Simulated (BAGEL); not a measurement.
# BSiH4O2F (SMILES OB(F)O[SiH3]) at HF/6-31G(d) (density fitting with qzvpp-jkfit, spherical functions)

Aim: the energy change on altering one bond length of BSiH4O2F at HF/6-31G* (density fitting with qzvpp-jkfit, spherical functions), from 2 runs. 

The calculation is run with BAGEL 1.2.2.

3 further runs of the same task are left out: 2 that didn't finish, 1 set aside as unsound or not needed.

### Step 1. The structure to begin with

BSiH4O2F: 9 atoms, total charge 0, spin state singlet. As SMILES, `OB(F)O[SiH3]`. The coordinates come from a PBE0-D4/def2-TZVP relaxation. This is one conformer, not always the lowest.

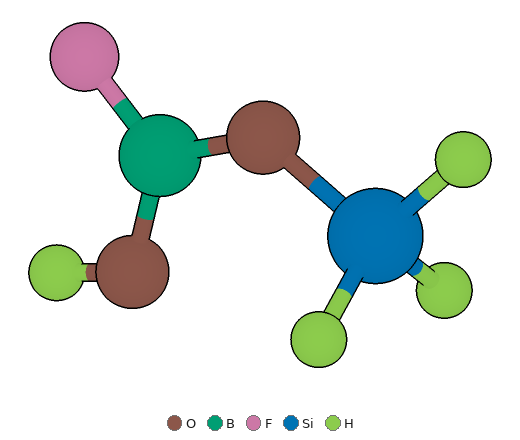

The structure, seen from a chosen angle (oxygen brown, boron teal, fluorine pink, silicon blue, hydrogen green).

### Step 2. A single-point energy at HF/6-31G(d) (density fitting with qzvpp-jkfit, spherical functions)

Input file hf.json:

```json
{ "bagel" : [

{
  "title" : "molecule",
  "basis" : "6-31gs.json",
  "df_basis" : "qzvpp-jkfit",
  "angstrom" : "true",
  "geometry" : [
    { "atom" : "O", "xyz" : [   -1.614100,    0.556700,    0.394000 ] },
    { "atom" : "B", "xyz" : [   -0.395400,    1.157100,    0.352700 ] },
    { "atom" : "F", "xyz" : [   -0.277300,    2.450800,    0.657900 ] },
    { "atom" : "O", "xyz" : [    0.708900,    0.466900,    0.006200 ] },
    { "atom" : "Si", "xyz" : [    0.934200,   -1.114900,   -0.425000 ] },
    { "atom" : "H", "xyz" : [   -2.322500,    1.149900,    0.654100 ] },
    { "atom" : "H", "xyz" : [    2.381900,   -1.273900,   -0.690900 ] },
    { "atom" : "H", "xyz" : [    0.154500,   -1.427600,   -1.647800 ] },
    { "atom" : "H", "xyz" : [    0.518200,   -2.011000,    0.681800 ] }
  ]
},
{
  "title" : "hf"
},
{
  "title" : "print",
  "file" : "orbitals.molden",
  "orbitals" : "true"
}

]}
```

The basis set 6-31G* is read from a file made from the Basis Set Exchange's data (not shown).

Run with:

```
BAGEL_NUM_THREADS=1 BAGEL hf.json > hf.out
```

Standard output:

```text
* using 1 threads per process

  ===============================================================
  ===============================================================

  *** Geometry ***

  { "atom" : "O", "xyz" : [     -3.050207,      1.052011,      0.744552 ] },
  { "atom" : "B", "xyz" : [     -0.747198,      2.186602,      0.666506 ] },
  { "atom" : "F", "xyz" : [     -0.524021,      4.631341,      1.243251 ] },
  { "atom" : "O", "xyz" : [      1.339627,      0.882313,      0.011716 ] },
  { "atom" : "Si", "xyz" : [      1.765382,     -2.106856,     -0.803134 ] },
  { "atom" : "H", "xyz" : [     -4.388889,      2.172996,      1.236070 ] },
  { "atom" : "H", "xyz" : [      4.501139,     -2.407322,     -1.305612 ] },
  { "atom" : "H", "xyz" : [      0.291963,     -2.697773,     -3.113891 ] },
  { "atom" : "H", "xyz" : [      0.979256,     -3.800239,      1.288415 ] },

  Number of auxiliary basis functions:      506

  Since a DF basis is specified, we compute 2- and 3-index integrals:
    o Being stored without compression. Storage requirement is 0.027 GB

  Number of basis functions:       82
  Number of electrons      :       48

    * METHOD: MOLECULE                             0.27

  *** RHF ***

  === Nuclear Repulsion ===
   222.1062251015

      * DIIS with orbital gradients will be used.

  === RHF iteration (6-31gs.json) ===
      0       -565.01689344          0.02383316           0.07
      1       -565.21901838          0.01431366           0.06
      2       -565.30280168          0.00128695           0.07
      3       -565.30390555          0.00041665           0.07
      4       -565.30398539          0.00009374           0.07
      5       -565.30399091          0.00002243           0.06
      6       -565.30399131          0.00000731           0.06
      7       -565.30399136          0.00000210           0.07
      8       -565.30399136          0.00000098           0.10
      9       -565.30399136          0.00000027           0.06
     10       -565.30399136          0.00000012           0.06
     11       -565.30399136          0.00000004           0.06
     12       -565.30399136          0.00000001           0.06
     13       -565.30399136          0.00000000           0.06
    * SCF iteration converged.

    * Permanent dipole moment:
           (    0.516984,     0.201617,    -0.031201) a.u.

    * METHOD: HF                                   1.12

    * METHOD: PRINT                                0.02

  ===============================================================
```

Run time: 1.7 s. Hardware: 1 thread of AMD EPYC 7B13 (Zen 3), shared host; peak memory 0.12 GiB.

### Step 3. The distorted shape

Input file calc.json:

```json
{ "bagel" : [

{
  "title" : "molecule",
  "basis" : "6-31gs.json",
  "df_basis" : "qzvpp-jkfit",
  "angstrom" : true,
  "geometry" : [
    { "atom" : "O", "xyz" : [   -1.224272,    0.713041,    1.005366 ] },
    { "atom" : "B", "xyz" : [   -0.005572,    1.313441,    0.964066 ] },
    { "atom" : "F", "xyz" : [    0.112528,    2.607141,    1.269266 ] },
    { "atom" : "O", "xyz" : [    1.098728,    0.623241,    0.617566 ] },
    { "atom" : "Si", "xyz" : [    1.324028,   -0.958559,    0.186366 ] },
    { "atom" : "H", "xyz" : [   -1.932672,    1.306241,    1.265466 ] },
    { "atom" : "H", "xyz" : [    2.771728,   -1.117559,   -0.079534 ] },
    { "atom" : "H", "xyz" : [    0.154500,   -1.427600,   -1.647800 ] },
    { "atom" : "H", "xyz" : [    0.908028,   -1.854659,    1.293166 ] }
  ]
},
{ "title" : "hf" },
{ "title" : "print", "file" : "orbitals.molden", "orbitals" : true }

]}
```

The basis set 6-31G* is read from a file made from the Basis Set Exchange's data (not shown).

Run with:

```
BAGEL_NUM_THREADS=1 BAGEL calc.json > calc.out
```

Standard output:

```text
* using 1 threads per process

  ===============================================================
  ===============================================================

  *** Geometry ***

  { "atom" : "O", "xyz" : [     -2.313539,      1.347452,      1.899866 ] },
  { "atom" : "B", "xyz" : [     -0.010530,      2.482044,      1.821821 ] },
  { "atom" : "F", "xyz" : [      0.212647,      4.926782,      2.398565 ] },
  { "atom" : "O", "xyz" : [      2.076295,      1.177755,      1.167031 ] },
  { "atom" : "Si", "xyz" : [      2.502050,     -1.811414,      0.352181 ] },
  { "atom" : "H", "xyz" : [     -3.652221,      2.468438,      2.391384 ] },
  { "atom" : "H", "xyz" : [      5.237807,     -2.111880,     -0.150297 ] },
  { "atom" : "H", "xyz" : [      0.291963,     -2.697773,     -3.113891 ] },
  { "atom" : "H", "xyz" : [      1.715924,     -3.504798,      2.443730 ] },

  Number of auxiliary basis functions:      506

  Since a DF basis is specified, we compute 2- and 3-index integrals:
    o Being stored without compression. Storage requirement is 0.027 GB

  Number of basis functions:       82
  Number of electrons      :       48

    * METHOD: MOLECULE                             0.27

  *** RHF ***

  === Nuclear Repulsion ===
   219.7177601491

      * DIIS with orbital gradients will be used.

  === RHF iteration (6-31gs.json) ===
      0       -564.93023309          0.02379721           0.07
      1       -565.13273995          0.01435939           0.06
      2       -565.21748037          0.00128761           0.06
      3       -565.21859614          0.00046526           0.06
      4       -565.21869740          0.00009742           0.06
      5       -565.21870351          0.00002359           0.06
      6       -565.21870396          0.00000786           0.06
      7       -565.21870402          0.00000225           0.06
      8       -565.21870402          0.00000106           0.07
      9       -565.21870402          0.00000028           0.07
     10       -565.21870402          0.00000013           0.07
     11       -565.21870402          0.00000004           0.07
     12       -565.21870402          0.00000001           0.07
     13       -565.21870402          0.00000000           0.06
    * SCF iteration converged.

    * Permanent dipole moment:
           (    0.219405,     0.038718,    -0.558140) a.u.

    * METHOD: HF                                   1.11

    * METHOD: PRINT                                0.02

  ===============================================================
```

Run time: 1.7 s. Hardware: 1 thread of AMD EPYC 7B13 (Zen 3), shared host; peak memory 0.12 GiB.

### Step 4. Results

Level: HF/6-31G* (density fitting with qzvpp-jkfit, spherical functions).

| quantity | value |
| --- | --- |
| first shape: total energy | -565.30399 Eh |
| first shape: dipole moment | 1.41 D |
| first shape: HOMO energy | -12.71 eV |
| first shape: LUMO energy | 3.72 eV |
| first shape: HOMO–LUMO gap | 16.43 eV |
| distorted shape: total energy | -565.21870 Eh |
| distorted shape: dipole moment | 1.53 D |
| distorted shape: HOMO energy | -10.30 eV |
| distorted shape: LUMO energy | 2.59 eV |
| distorted shape: HOMO–LUMO gap | 12.89 eV |
| energy change with the Si5–H8 bond stretched from 1.484 to 2.225 Å | 2.321 eV |

What this shows: With the Si5–H8 bond stretched from 1.484 to 2.225 Å the energy rises by 2.32 eV (224 kJ/mol). The first shape isn't relaxed at this level, so the change isn't measured from a minimum.
